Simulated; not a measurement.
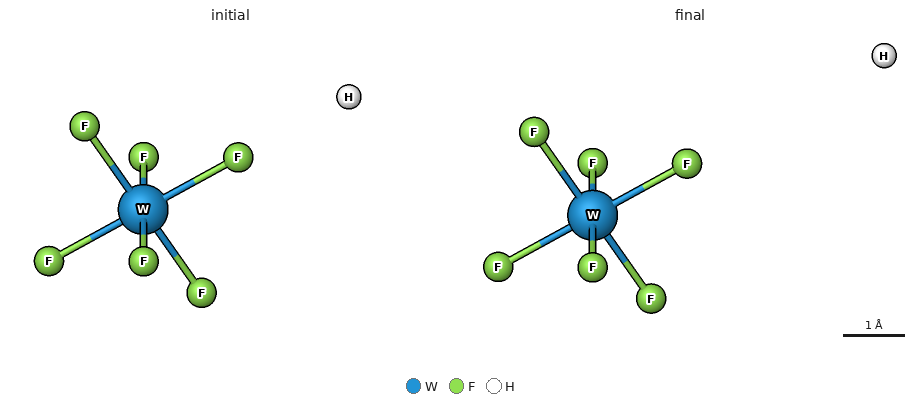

The structure of WHF$_{6}$ (multiplicity 2) before (left) and after (right) a relaxation, at one scale.

Style: ball-and-stick. Shown from a free direction.

The run was meant to prepare an end point of a later path (reaction) calculation, from a guessed geometry; whether the relaxed structure still is that end point isn't judged here.

Level of theory: UHF/def2-SVP. Set-up: collinear spin; force threshold 0.03 eV/Å; at most 50 steps.

**What changed between the two?**

Over 11 geometry steps the energy falls by 3.31 kcal/mol. The largest force component goes from 0.91 to 0.016 eV/Å. The forces were under the threshold at step 5 (counted from 0), but the run went on from there. The largest move after the best rigid fit is that of the H atom, 1.45 Å. By element the largest moves are H 1.45 Å, F 0.22 Å, W 0.20 Å. Some distances before and after: F–W 1.837 → 1.822 Å. The run took 23 s on 4 threads of Arm Neoverse V1 (shared host), peak memory 0.39 GiB.

Limits of the set-up: Hartree-Fock leaves out electron correlation.
